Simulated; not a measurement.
# Al₃Ga₃As₅P: geometry relaxation (part 1 of 3)

Al₃Ga₃As₅P (P1, 24 atoms in the cell), computed with DFT PBE, scalar-relativistic, plane waves, PAW, no spin polarisation.

The structure was built on a prototype by a generator; it need not be a known phase. It belongs to a series of runs on one base structure; here: elements placed on the zinc blende lattice with like neighbours, relaxed further on a centred mesh. Figures and captions count atoms from 1; the log counts them from 0 in places.

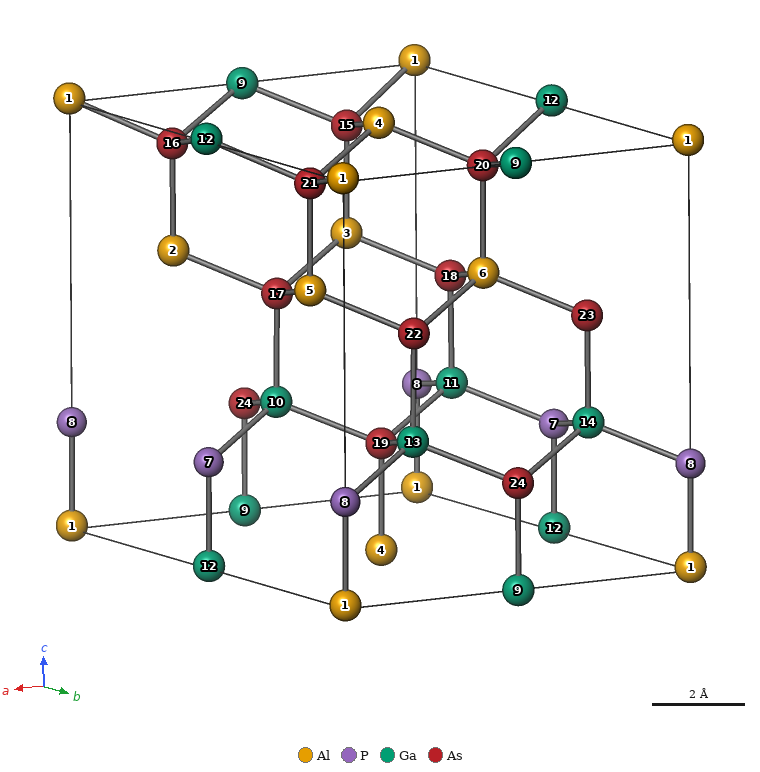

*The structure as given in the input (ball-and-stick view of the cell of the calculation, seen at an oblique angle; atoms are numbered from 1 in the order of the input). An atom can appear more than once, as a periodic image.*

**Results in brief**

```tsv
quantity	value
outcome	converged
space group (tolerance 0.01 Å)	P1 (1)
electrons treated	256
free energy	−76006.0215 eV
Fermi energy	7.106 eV
gap on the k-point mesh	0.93 eV
pressure	0.00 GPa
final volume	554.71 Å³
largest force (length of the vector) at the end	0.022 eV/Å
final cell	a = 8.060 Å, b = 8.059 Å, c = 9.857 Å, α = 90.01°, β = 89.98°, γ = 119.97°
hardware	4 threads of Intel Xeon @ 2.70GHz, 189 GiB of memory available, shared host
wall time	2.1 min (CPU time 8 min)
peak memory	2.2 GiB
```

**Input file**
```yaml
crystal:
  lattice:
    - [-5.7075692169, -5.6199214723, 0.0333845695]
    - [-0.0334797616, 5.6200166644, 5.7062878159]
    - [-5.7263165906, 5.6720534155, -5.7248448054]
  atoms:
    - { symbol: Al, position: [0.9997084184, 0.9978145762, 0.0079653437] }
    - { symbol: Al, position: [0.8337101168, 0.1654050805, 0.6683573562] }
    - { symbol: Al, position: [0.3314539716, 0.1645928082, 0.6643693507] }
    - { symbol: Al, position: [0.499732911, 0.4980714024, 0.9996053053] }
    - { symbol: Al, position: [0.833452529, 0.6653487742, 0.6684704086] }
    - { symbol: Al, position: [0.3314350949, 0.6645452852, 0.6645112722] }
    - { symbol: P, position: [0.9987184788, 0.4988054053, 0.2498604088] }
    - { symbol: P, position: [0.9991213607, 0.9988743118, 0.2501808778] }
    - { symbol: Ga, position: [0.4994996336, 0.9986503987, 0.9989938429] }
    - { symbol: Ga, position: [0.6729537721, 0.3352537345, 0.3315388798] }
    - { symbol: Ga, position: [0.1591612321, 0.328636847, 0.328841478] }
    - { symbol: Ga, position: [0.9988442316, 0.4980141347, 0.0068164775] }
    - { symbol: Ga, position: [0.6730713341, 0.8353240819, 0.3315219027] }
    - { symbol: Ga, position: [0.1590606586, 0.8280264654, 0.3290718702] }
    - { symbol: As, position: [0.3294117037, 0.165283675, 0.915830471] }
    - { symbol: As, position: [0.834966476, 0.1653569354, 0.9191785051] }
    - { symbol: As, position: [0.6666176725, 0.3328512149, 0.5838139569] }
    - { symbol: As, position: [0.163798968, 0.3318773969, 0.5803626793] }
    - { symbol: As, position: [0.4988943335, 0.4990812134, 0.2491560884] }
    - { symbol: As, position: [0.3308575633, 0.6639703095, 0.9157560066] }
    - { symbol: As, position: [0.833467026, 0.6672269532, 0.9194415747] }
    - { symbol: As, position: [0.6664963991, 0.8329205463, 0.5837045035] }
    - { symbol: As, position: [0.1637075353, 0.8316314781, 0.58063758] }
    - { symbol: As, position: [0.4987033705, 0.9989027107, 0.2493484809] }
  symmetry: { detect: false }
basis:
  ecutwfc: 420
kpoints:
  mp_grid: { grid: [3, 3, 2] }
hamiltonian:
  xc: pbe
scf:
  occupations: { method: gaussian, width: 0.1 }
  lower_state_search: "off"
output:
  forces: true
  stress: true
  eigenvalues: true
relax:
  adjacent_minimum: "off"
  f_tol: 0.04
  max_steps: 25
  cell: { stress_tol: 0.3 }
```

Launched with:
```bash
dft run input.yaml --threads 4 --pin off --max-ram 9216MiB --backend cpu --events-out ev --progress --plain --runs-dir out
```

**Log**
```
Engine: dft, x86_64-unknown-linux-gnu
Pseudopotentials: kind: paw
Pseudopotential: Al, paw, valence charge 3, recommended cutoff 420 eV (normal), Al.paw
Pseudopotential: P, paw, valence charge 5, recommended cutoff 420 eV (normal), P.paw
Pseudopotential: Ga, paw, valence charge 13, recommended cutoff 420 eV (normal), Ga.paw
Pseudopotential: As, paw, valence charge 15, recommended cutoff 420 eV (normal), As.paw
Functional definition: PBE
  parameter kappa = 0.804
  parameter beta = 0.06672455060314922
  exchange = pbe_x(kappa = kappa, mu = beta*pi^2/3)
  correlation = pbe_c(beta = beta)
Crystal: 24 atoms, lattice volume = 554.149 Å³
Basis set: ecut = 420 eV, 10891 PW (Γ), exchange–correlation on 108×108×144 points (8 copies of the dense FFT grid, shifted against one another)
Bands: 154, of which v1, the nominal top of the filled ones, is band 128 counted from 1 (127 counted from 0)
Symmetry: 1 space group operations
k-points: 10 of 18 (time reversal used)
Non-local potential: Al, projectors of the file, l = 0: 2, l = 1: 2, l = 2: 1
Non-local potential: P, projectors of the file, l = 0: 2, l = 1: 2, l = 2: 2
Non-local potential: Ga, projectors of the file, l = 0: 2, l = 1: 2, l = 2: 3, l = 3: 1
Non-local potential: As, projectors of the file, l = 0: 2, l = 1: 2, l = 2: 3, l = 3: 1
PAW form: soft (Blöchl's): semilocal exchange-correlation on the pseudo side does not see the compensation charge
PAW one-centre angular grid: Al, 110 points (default); XC on 64 Gauss nodes
PAW one-centre angular grid: P, 110 points (default); XC on 64 Gauss nodes
PAW one-centre angular grid: Ga, 590 points (default); XC on 64 Gauss nodes
PAW one-centre angular grid: As, 590 points (default); XC on 64 Gauss nodes
Initial density: superposition of atomic densities (neutral atoms: chi_scale 0, normalization atom), corrected by the library's trained network
Initial wavefunctions: pseudopotential atomic-orbital guess
Functional: x = pbe(κ = 0.804, μ = 0.2195149727645171), c = pbe(β = 0.06672455060314922)
SCF iter   1: F=—  HF=-76006.013298 eV  |F-HF|=—  |Δ(HF+E_count)|=         —  Δρ=1.59e-3  dr2=2.68e-2  ethr=1.77e-3  ⟨swp⟩=7.2  Hψ=6255  notcnv=0  defer=2
preconditioner: auto → Resta (q_TF=auto, 2.399 Å⁻¹)  ε∞=3.6  [insulator: Δε(μ)=0.857 eV  Ē_g=12.146 eV  σ=0.100 eV  W_gap=1.00  n_scr=116 (ndim 8)  ℏωp=19.7 eV  f_vac=0.032  D(μ)=0.00/eV (n_scr^D=0)  ε∞_Penn≈3.6]
SCF iter   2: F=—  HF=-76005.995772 eV  |F-HF|=—  |Δ(HF+E_count)|=   1.75e-2  Δρ=8.83e-4  dr2=7.02e-3  ethr=1.05e-5  ⟨swp⟩=2.9  Hψ=2726  notcnv=0  defer=4
SCF iter   3: F=—  HF=-76005.995217 eV  |F-HF|=—  |Δ(HF+E_count)|=   5.55e-4  Δρ=4.59e-4  dr2=1.45e-3  ethr=2.74e-6  ⟨swp⟩=2.0  Hψ=2117  notcnv=0  defer=4
SCF iter   4: F=—  HF=-76005.994833 eV  |F-HF|=—  |Δ(HF+E_count)|=   3.84e-4  Δρ=1.66e-4  dr2=2.34e-4  ethr=5.65e-7  ⟨swp⟩=2.0  Hψ=2117  notcnv=0  defer=4
SCF iter   5: F=—  HF=-76005.994987 eV  |F-HF|=—  |Δ(HF+E_count)|=   1.53e-4  Δρ=4.99e-5  dr2=2.29e-5  ethr=9.16e-8  ⟨swp⟩=2.0  Hψ=2117  notcnv=0  defer=4
SCF iter   6: F=—  HF=-76005.994995 eV  |F-HF|=—  |Δ(HF+E_count)|=   8.60e-6  Δρ=2.01e-5  dr2=3.97e-6  ethr=8.93e-9  ⟨swp⟩=2.1  Hψ=2618  notcnv=0  defer=4
SCF iter   7: F=—  HF=-76005.994996 eV  |F-HF|=—  |Δ(HF+E_count)|=   9.00e-7  Δρ=6.93e-6  dr2=2.36e-7  ethr=1.55e-9  ⟨swp⟩=2.3  Hψ=2644  notcnv=0  defer=4
SCF iter   8: F=-76005.994997 eV  HF=-76005.994997 eV  |F-HF|=8.82e-9  |Δ(HF+E_count)|=   6.50e-7  Δρ=1.79e-6  dr2=2.15e-8  ethr=3.91e-11  ⟨swp⟩=12.2  Hψ=8052  notcnv=0
SCF 1 converged in 8 iterations: F = -76005.994997 eV  dr2 = 2.15e-8
  greatest PAW one-centre occupation: 0.999 electrons in one spin orbital (limit 2), on the As atom at site 23 (counted from 0), in its partial waves of l = 2
relax step   1: F+E_penalty+E_count = -76005.99499702 eV  Δ(F+E_penalty+E_count) = +0.000e0 eV  max|allowed force component| = 1.941e-2 eV/Å  Δτ_max = 0.0000 Å  P = +0.061 GPa  Ω = 554.149 Å³  (8 SCF iters, dr2 threshold 1.00e-7 eV, accepted)
Crystal: 24 atoms, lattice volume = 554.810 Å³
Basis set: ecut = 420 eV, 10941 PW (Γ), exchange–correlation on 108×108×144 points (8 copies of the dense FFT grid, shifted against one another)
Initial density: handed on by an earlier stage of this run
Initial wavefunctions: those handed on with the density
iter 1 solved again at ethr=4.26e-6 eV; its pass at ethr=3.10e-3 eV (dr2=1.09e-2 eV) is discarded
SCF iter   1: F=—  HF=-76006.013203 eV  |F-HF|=—  |Δ(HF+E_count)|=         —  Δρ=1.50e-3  dr2=1.13e-2  ethr=4.26e-6  ⟨swp⟩=2.2  Hψ=8420  notcnv=0
preconditioner: auto → Resta (q_TF=auto, 2.398 Å⁻¹)  ε∞=3.6  [insulator: Δε(μ)=0.897 eV  Ē_g=12.136 eV  σ=0.100 eV  W_gap=1.00  n_scr=120 (ndim 8)  ℏωp=19.7 eV  f_vac=0.028  D(μ)=0.00/eV (n_scr^D=0)  ε∞_Penn≈3.6]
SCF iter   2: F=—  HF=-76006.011757 eV  |F-HF|=—  |Δ(HF+E_count)|=   1.45e-3  Δρ=8.60e-4  dr2=4.12e-3  ethr=4.26e-6  ⟨swp⟩=1.0  Hψ=1540  notcnv=0
SCF iter   3: F=—  HF=-76006.011295 eV  |F-HF|=—  |Δ(HF+E_count)|=   4.61e-4  Δρ=1.03e-4  dr2=5.28e-5  ethr=1.61e-6  ⟨swp⟩=2.0  Hψ=2019  notcnv=0
SCF iter   4: F=—  HF=-76006.011313 eV  |F-HF|=—  |Δ(HF+E_count)|=   1.70e-5  Δρ=2.90e-5  dr2=7.79e-6  ethr=2.06e-8  ⟨swp⟩=2.0  Hψ=2620  notcnv=0
SCF iter   5: F=-76006.011312 eV  HF=-76006.011314 eV  |F-HF|=1.89e-6  |Δ(HF+E_count)|=   1.71e-6  Δρ=1.33e-5  dr2=1.20e-6  ethr=8.67e-10  ⟨swp⟩=9.9  Hψ=8049  notcnv=0
SCF 2 converged in 5 iterations: F = -76006.011312 eV  dr2 = 1.20e-6
relax step   2: F+E_penalty+E_count = -76006.01131232 eV  Δ(F+E_penalty+E_count) = -1.632e-2 eV  max|allowed force component| = 4.983e-2 eV/Å  Δτ_max = 0.0137 Å  P = -0.016 GPa  Ω = 554.810 Å³  energy of the carried Pulay correction = -1.339e-4 eV  (5 SCF iters, dr2 threshold 2.22e-6 eV, accepted)
Crystal: 24 atoms, lattice volume = 554.707 Å³
Basis set: ecut = 420 eV, 10911 PW (Γ), exchange–correlation on 108×108×144 points (8 copies of the dense FFT grid, shifted against one another)
iter 1 solved again at ethr=4.88e-7 eV; its pass at ethr=3.10e-3 eV (dr2=1.25e-3 eV) is discarded
SCF iter   1: F=—  HF=-76006.021684 eV  |F-HF|=—  |Δ(HF+E_count)|=         —  Δρ=6.37e-4  dr2=1.67e-3  ethr=4.88e-7  ⟨swp⟩=3.7  Hψ=7039  notcnv=0
preconditioner: auto → Resta (q_TF=auto, 2.398 Å⁻¹)  ε∞=3.6  [insulator: Δε(μ)=0.927 eV  Ē_g=12.138 eV  σ=0.100 eV  W_gap=1.00  n_scr=120 (ndim 8)  ℏωp=19.7 eV  f_vac=0.027  D(μ)=0.00/eV (n_scr^D=0)  ε∞_Penn≈3.6]
SCF iter   2: F=—  HF=-76006.021459 eV  |F-HF|=—  |Δ(HF+E_count)|=   2.25e-4  Δρ=3.49e-4  dr2=5.73e-4  ethr=4.88e-7  ⟨swp⟩=1.1  Hψ=1541  notcnv=0
SCF iter   3: F=—  HF=-76006.021388 eV  |F-HF|=—  |Δ(HF+E_count)|=   7.14e-5  Δρ=4.30e-5  dr2=9.78e-6  ethr=2.24e-7  ⟨swp⟩=2.0  Hψ=2082  notcnv=0
SCF iter   4: F=—  HF=-76006.021366 eV  |F-HF|=—  |Δ(HF+E_count)|=   2.20e-5  Δρ=2.67e-5  dr2=3.04e-6  ethr=3.82e-9  ⟨swp⟩=2.1  Hψ=2950  notcnv=0
SCF iter   5: F=-76006.021364 eV  HF=-76006.021364 eV  |F-HF|=2.81e-7  |Δ(HF+E_count)|=   1.95e-6  Δρ=7.63e-6  dr2=3.28e-7  ethr=1.72e-10  ⟨swp⟩=7.2  Hψ=7891  notcnv=0
SCF 3 converged in 5 iterations: F = -76006.021364 eV  dr2 = 3.28e-7
relax step   3: F+E_penalty+E_count = -76006.02136428 eV  Δ(F+E_penalty+E_count) = -1.005e-2 eV  max|allowed force component| = 1.374e-2 eV/Å  Δτ_max = 0.0064 Å  P = -0.001 GPa  Ω = 554.707 Å³  energy of the carried Pulay correction = -1.118e-4 eV  (5 SCF iters, dr2 threshold 4.40e-7 eV, accepted)
Initial wavefunctions: pseudopotential atomic-orbital guess (no wavefunctions were taken with the density)
iter 1 solved again at ethr=3.24e-7 eV; its pass at ethr=3.10e-3 eV (dr2=8.29e-4 eV) is discarded
SCF iter   1: F=—  HF=-76006.019274 eV  |F-HF|=—  |Δ(HF+E_count)|=         —  Δρ=1.29e-4  dr2=2.31e-6  ethr=3.24e-7  ⟨swp⟩=3.9  Hψ=9881  notcnv=0
preconditioner: auto → Resta (q_TF=auto, 2.398 Å⁻¹)  ε∞=3.6  [insulator: Δε(μ)=0.927 eV  Ē_g=12.138 eV  σ=0.100 eV  W_gap=1.00  n_scr=120 (ndim 8)  ℏωp=19.7 eV  f_vac=0.028  D(μ)=0.00/eV (n_scr^D=0)  ε∞_Penn≈3.6]
SCF iter   2: F=—  HF=-76006.020916 eV  |F-HF|=—  |Δ(HF+E_count)|=   1.64e-3  Δρ=6.52e-5  dr2=6.44e-7  ethr=9.00e-10  ⟨swp⟩=3.0  Hψ=2540  notcnv=0
SCF iter   3: F=—  HF=-76006.021477 eV  |F-HF|=—  |Δ(HF+E_count)|=   5.62e-4  Δρ=4.17e-6  dr2=5.25e-8  ethr=2.52e-10  ⟨swp⟩=2.0  Hψ=2319  notcnv=0
SCF iter   4: F=—  HF=-76006.021478 eV  |F-HF|=—  |Δ(HF+E_count)|=   9.99e-7  Δρ=1.24e-6  dr2=8.78e-9  ethr=3.38e-12  ⟨swp⟩=10.2  Hψ=7472  notcnv=0
SCF iter   5: F=-76006.021478 eV  HF=-76006.021478 eV  |F-HF|=4.77e-8  |Δ(HF+E_count)|=   2.14e-8  Δρ=7.75e-7  dr2=2.06e-9  ethr=3.38e-12  ⟨swp⟩=3.9  Hψ=4419  notcnv=0
SCF 4 converged in 5 iterations: F = -76006.021478 eV  dr2 = 2.06e-9
relax step   4: F+E_penalty+E_count = -76006.02147836 eV  Δ(F+E_penalty+E_count) = -1.141e-4 eV  max|allowed force component| = 1.373e-2 eV/Å  Δτ_max = 0.0000 Å  P = -0.000 GPa  Ω = 554.707 Å³  stress off target by 5.21e-2 GPa  SCF on the basis re-selected at this cell (its energy is not comparable with the rows above)  (5 SCF iters)
```

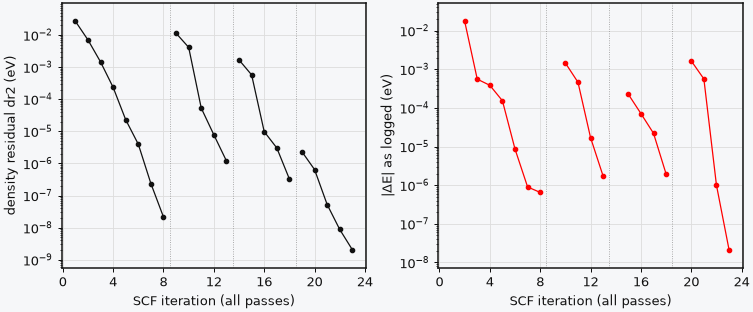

*Convergence of the self-consistent field: density residual dr2 and size of the energy change against the SCF iteration. The dotted lines part the SCF passes of the relaxation: geometry steps, rejected trials and re-solves on a re-selected basis.*

The passes take 8, 5, 5 and 5 iterations.

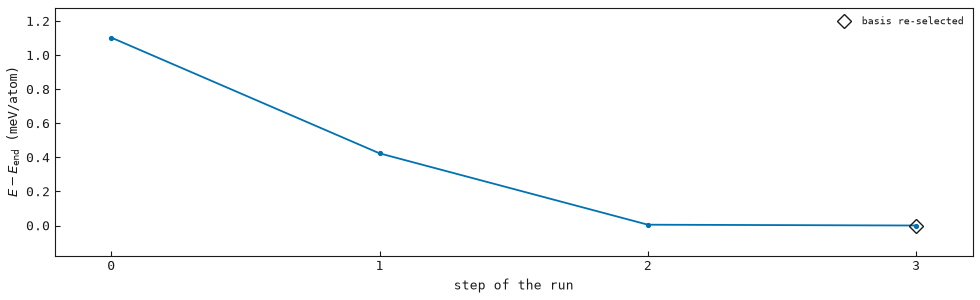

*Progress of the relaxation, step by step (the first geometry is step 0 here and step 1 in the log).*

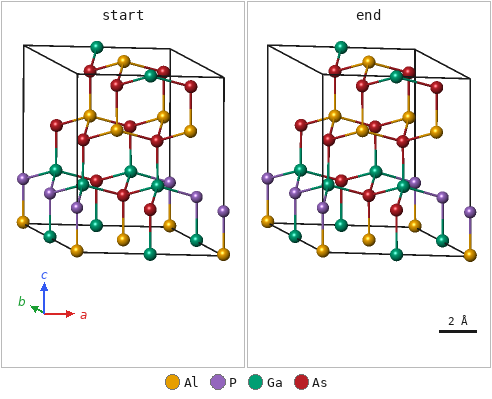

*Before (left) and after (right) the relaxation, at one scale (ball-and-stick view of the cell of the calculation, seen slightly off an axis).*

After 2 geometry steps the energy has fallen by 1.1 meV per atom. The largest force component goes from 0.019 to 0.014 eV/Å. Pressure: 0.06 GPa at the start and 0.00 GPa at the end. Al1 moves most relative to the cell: 0.009 Å. By element the largest moves are Al 0.009 Å, As 0.008 Å, Ga 0.006 Å, P 0.005 Å. The drawn cell changes as follows: a 8.010 → 8.060 Å (+0.6 %), b 8.009 → 8.059 Å (+0.6 %), c 9.886 → 9.857 Å (−0.3 %), α 90.4° → 90.0°, β 89.6° → 90.0°, γ 119.1° → 120.0°; the volume changes by +0.1 %. Among the contacts that change: P7–Ga11 2.420 → 2.428 Å, Ga10–As19 2.478 → 2.485 Å, Al1–As16 2.464 → 2.470 Å, Ga12–As21 2.474 → 2.479 Å. The space group stays P1 (No. 1). A last SCF at the same geometry on a re-selected plane-wave basis shifts the energy by next to nothing (0.0 meV per atom). (Atoms are counted from 1 in the order of the input.)

```
basis re-selected at this cell: Δ(F+E_penalty+E_count) = -1.141e-4 eV, ΔP = +0.001 GPa vs the last step (what re-selecting the basis moved, of the pressure what is left beyond the Pulay correction that the steps carried, after the strain that the cell walked since its last selection, with what the two solves' SCF thresholds leave and, on support functions, any second-order correction that the steps lacked; it is no measure of the basis error at this ecutwfc). This SCF's stress stands 5.21e-2 GPa from its target on what of the cell is left free (relax.cell.stress_tol is 3.00e-1 GPa) and its largest allowed force component is 1.37e-2 eV/Å (relax.f_tol is 4.00e-2 eV/Å): within both
SCF converged after 5 iterations
Free energy (F): -76006.021478 eV
Harris-Foulkes:  -76006.021478 eV  (|F-HF|=4.77e-8)
Internal energy: -76006.021478 eV  (E = F + TS)
E sigma→0 (E₀):  -76006.021478 eV
Fermi energy:    7.105705 eV
--- Per-component energies (eV) ---
  E_band       = -3098.093573
  E_kinetic    = 1998.255697
  E_local      = -34996.152496  (includes V_loc(G=0)·N_el)
  E_nonlocal   = -4024.529461
  E_hartree    = 17774.941447
  E_xc         = -1563.244517
  E_vxc        = -1429.667580  (∫ρ·V_xc dr)
  E_paw        = -34234.868117  (= ΣΔE_a)
  E_vpaw       = -195.884482  (= ΣTr[D̂ρ^β])
  E_aug_tail   = -0.000552  (compensation charges beyond the density's cutoff)
  E_ewald      = -20960.423480
  E_smearing   = -0.000000  (= −TS)
  E_closure    = -0.000000  (closes the sum)
  Σ components = -76006.021478   (vs F -76006.021478, Δ=0.00e0)
--- Forces (eV/Å), atoms counted from 1 ---
  atom   1  Al    -0.00592754     0.00002156    -0.00568867
  atom   2  Al    -0.00338921    -0.00031761    -0.00416770
  atom   3  Al    -0.00802794    -0.00179700    -0.00743758
  atom   4  Al    -0.00467818    -0.00328463    -0.00469177
  atom   5  Al    -0.00700452    -0.00053434    -0.00682245
  atom   6  Al    -0.00453639    -0.00357662    -0.00355115
  atom   7  P      0.01373497     0.00692154     0.01269127
  atom   8  P      0.01267255     0.00717667     0.01165761
  atom   9  Ga    -0.00917992    -0.00308211    -0.00975158
  atom  10  Ga    -0.00704246    -0.00638939    -0.00501200
  atom  11  Ga    -0.01284701    -0.01077605    -0.01352871
  atom  12  Ga    -0.01257072    -0.00020551    -0.01118653
  atom  13  Ga    -0.00666349    -0.00720616    -0.00761943
  atom  14  Ga    -0.01002088    -0.00851194    -0.01021818
  atom  15  As     0.00632776     0.00109338     0.00651411
  atom  16  As     0.00825627     0.00644692     0.00784493
  atom  17  As     0.00644739     0.00049198     0.00707530
  atom  18  As     0.00477092     0.00067903     0.00423692
  atom  19  As     0.00775274     0.00695286     0.00792124
  atom  20  As     0.00773938     0.00709252     0.00766676
  atom  21  As     0.00646436     0.00052694     0.00546263
  atom  22  As     0.00367696     0.00206829     0.00428470
  atom  23  As     0.00666485     0.00043023     0.00649996
  atom  24  As     0.00739670     0.00579061     0.00783376
  max |Σ_I F_I| component: 1.66e-5 eV/Å
--- Stress (GPa, compression-positive) ---
       -0.003846       0.027706       0.019904
        0.027706       0.007234       0.028954
        0.019903       0.028954      -0.003434
  P = ⅓ Tr σ = -0.0000 GPa (-0.000 kbar)
--- Band table (eV; the first three rows and the last of 10) ---
```
